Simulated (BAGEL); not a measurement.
**HNO3 (peroxynitrous acid) at HF/6-311+G(d,p) (density fitting with cc-pvqz-jkfit)**

What is the vertical ionisation energy of HNO3 (peroxynitrous acid) at HF/6-311+G** (density fitting with cc-pvqz-jkfit)? 

The results are computed with BAGEL 1.2.2.

2 further runs of the same task are left out: 2 set aside as unsound or not needed. Runs told in other sessions of the task aren't counted.

### Step 1. The molecule

HNO3: 5 atoms, total charge 0, spin state singlet. SMILES: `O=NOO`. The coordinates come from a PBE0-D4/def2-TZVP relaxation. This is one conformer, not always the lowest.

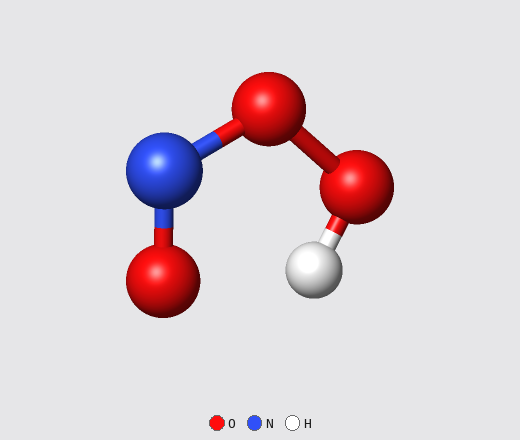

Viewed from a chosen angle; oxygen red, nitrogen blue, hydrogen white.

### Step 2. The energy at HF/6-311+G(d,p) (density fitting with cc-pvqz-jkfit)

input.json reads:

```json
{ "bagel" : [

{
  "title" : "molecule",
  "basis" : "6-311+gss.json",
  "df_basis" : "cc-pvqz-jkfit",
  "angstrom" : "true",
  "geometry" : [
    { "atom" : "O", "xyz" : [       0.136350,      -0.835310,       0.979060 ] },
    { "atom" : "N", "xyz" : [      -0.871770,      -0.628300,       0.400790 ] },
    { "atom" : "O", "xyz" : [      -0.775090,       0.288530,      -0.589000 ] },
    { "atom" : "O", "xyz" : [       0.508600,       0.826880,      -0.747550 ] },
    { "atom" : "H", "xyz" : [       1.001920,       0.348200,      -0.043280 ] }
  ]
},

{
  "title" : "hf"
},

{
  "title" : "print",
  "file" : "orbitals.molden",
  "orbitals" : "true"
}

]}
```

The basis set 6-311+G** is read from a file made from the Basis Set Exchange's data (not shown).

Launch:

```
$ BAGEL_NUM_THREADS=1 BAGEL input.json > input.out
```

Standard output:

```text
* using 1 threads per process

  ===============================================================
  ===============================================================

  *** Geometry ***

  { "atom" : "O", "xyz" : [      0.257664,     -1.578507,      1.850155 ] },
  { "atom" : "N", "xyz" : [     -1.647407,     -1.187315,      0.757383 ] },
  { "atom" : "O", "xyz" : [     -1.464708,      0.545243,     -1.113049 ] },
  { "atom" : "O", "xyz" : [      0.961115,      1.562577,     -1.412665 ] },
  { "atom" : "H", "xyz" : [      1.893354,      0.658003,     -0.081787 ] },

  Number of auxiliary basis functions:      475

  Since a DF basis is specified, we compute 2- and 3-index integrals:
    o Being stored without compression. Storage requirement is 0.034 GB

  Number of basis functions:       94
  Number of electrons      :       32

    * METHOD: MOLECULE                             0.21

  *** RHF ***

  === Nuclear Repulsion ===
   124.5052063583

      * DIIS with orbital gradients will be used.

  === RHF iteration (6-311+gss.json) ===
      0       -279.28980550          0.02235720           0.06
      1       -279.40104044          0.01687579           0.06
      2       -279.46879425          0.00280724           0.05
      3       -279.47324841          0.00141178           0.06
      4       -279.47459863          0.00056251           0.05
      5       -279.47492352          0.00029853           0.06
      6       -279.47504609          0.00012118           0.06
      7       -279.47506556          0.00005178           0.06
      8       -279.47506691          0.00002807           0.06
      9       -279.47506740          0.00001237           0.05
     10       -279.47506749          0.00000693           0.06
     11       -279.47506751          0.00000262           0.05
     12       -279.47506752          0.00000119           0.06
     13       -279.47506752          0.00000061           0.06
     14       -279.47506752          0.00000032           0.05
     15       -279.47506752          0.00000016           0.06
     16       -279.47506752          0.00000008           0.05
     17       -279.47506752          0.00000005           0.06
     18       -279.47506752          0.00000002           0.05
     19       -279.47506752          0.00000001           0.06
    * SCF iteration converged.

    * Permanent dipole moment:
           (   -0.286613,     0.180309,    -0.300066) a.u.

    * METHOD: HF                                   1.26

    * METHOD: PRINT                                0.02

  ===============================================================
```

It took 1.7 s on 1 thread of Arm Neoverse V2, shared host; peak memory 0.11 GiB.

### Step 3. The doublet cation, same level

hf.json reads:

```json
{ "bagel" : [

{
  "title" : "molecule",
  "basis" : "6-311+gss.json",
  "df_basis" : "cc-pvqz-jkfit",
  "angstrom" : true,
  "geometry" : [
    { "atom" : "O", "xyz" : [       0.136350,      -0.835310,       0.979060 ] },
    { "atom" : "N", "xyz" : [      -0.871770,      -0.628300,       0.400790 ] },
    { "atom" : "O", "xyz" : [      -0.775090,       0.288530,      -0.589000 ] },
    { "atom" : "O", "xyz" : [       0.508600,       0.826880,      -0.747550 ] },
    { "atom" : "H", "xyz" : [       1.001920,       0.348200,      -0.043280 ] }
  ]
},

{ "title" : "uhf", "charge" : 1, "nopen" : 1 },

{ "title" : "print", "file" : "orbitals.molden", "orbitals" : true }

]}
```

The basis set 6-311+G** is read from a file made from the Basis Set Exchange's data (not shown).

Launch:

```
$ BAGEL_NUM_THREADS=1 BAGEL hf.json > hf.out
```

Standard output:

```text
* using 1 threads per process

  ===============================================================
  ===============================================================

  *** Geometry ***

  { "atom" : "O", "xyz" : [      0.257664,     -1.578507,      1.850155 ] },
  { "atom" : "N", "xyz" : [     -1.647407,     -1.187315,      0.757383 ] },
  { "atom" : "O", "xyz" : [     -1.464708,      0.545243,     -1.113049 ] },
  { "atom" : "O", "xyz" : [      0.961115,      1.562577,     -1.412665 ] },
  { "atom" : "H", "xyz" : [      1.893354,      0.658003,     -0.081787 ] },

  Number of auxiliary basis functions:      475

  Since a DF basis is specified, we compute 2- and 3-index integrals:
    o Being stored without compression. Storage requirement is 0.034 GB

  Number of basis functions:       94
  Number of electrons      :       32

    * METHOD: MOLECULE                             0.21

  *** Open-shell HF ***

  === Nuclear Repulsion ===
   124.5052063583

      * DIIS with orbital gradients will be used.

  === UHF iteration (6-311+gss.json) ===
      0       -278.83069627          0.04653017           0.12
      1       -278.90635528          0.04298312           0.13
      2       -278.92920900          0.04020737           0.13
      3       -279.03508316          0.00434942           0.13
      4       -279.03890200          0.00239289           0.13
      5       -279.04255621          0.00190593           0.12
      6       -279.04529640          0.00162102           0.12
      7       -279.04721394          0.00133342           0.12
      8       -279.05054813          0.00052696           0.13
      9       -279.05078148          0.00042938           0.13
     10       -279.05098066          0.00018432           0.13
     11       -279.05100328          0.00012899           0.12
     12       -279.05103551          0.00006345           0.12
     13       -279.05104943          0.00004078           0.13
     14       -279.05105840          0.00002084           0.12
     15       -279.05106156          0.00001273           0.13
     16       -279.05106350          0.00001007           0.13
     17       -279.05106528          0.00000635           0.12
     18       -279.05106595          0.00000461           0.13
     19       -279.05106627          0.00000301           0.13
     20       -279.05106650          0.00000218           0.12
     21       -279.05106667          0.00000109           0.13
     22       -279.05106671          0.00000066           0.12
     23       -279.05106672          0.00000053           0.12
     24       -279.05106673          0.00000044           0.13
     25       -279.05106673          0.00000028           0.12
     26       -279.05106673          0.00000019           0.13
     27       -279.05106674          0.00000012           0.13
     28       -279.05106674          0.00000008           0.12
     29       -279.05106674          0.00000005           0.13
     30       -279.05106674          0.00000004           0.12
     31       -279.05106674          0.00000002           0.12
     32       -279.05106674          0.00000001           0.13
     33       -279.05106674          0.00000001           0.13
    * SCF iteration converged.

    * S^2 (UHF) is 0.7997

    * Permanent dipole moment:
           (   -0.296143,     0.697891,    -0.880914) a.u.

    * METHOD: UHF                                  4.38

    * METHOD: PRINT                                0.02

  ===============================================================
```

It took 4.8 s on 1 thread of Arm Neoverse V2, shared host; peak memory 0.11 GiB.

### Step 4. Summary of results

Level: HF/6-311+G** (density fitting with cc-pvqz-jkfit).

| quantity | value |
| --- | --- |
| singlet HNO3: total energy | -279.47507 Eh |
| singlet HNO3: dipole moment | 1.15 D |
| singlet HNO3: HOMO energy | -13.61 eV |
| singlet HNO3: LUMO energy | 1.70 eV |
| singlet HNO3: HOMO–LUMO gap | 15.31 eV |
| doublet cation: total energy | -279.05107 Eh |
| doublet cation: ⟨S²⟩ | 0.800 |
| vertical ionisation energy (to the doublet cation) | 11.538 eV |

In words: The vertical ionisation energy comes to 11.54 eV (266 kcal/mol). −ε(HOMO) before ionisation, 13.61 eV, is 2.07 eV above this ionisation energy.
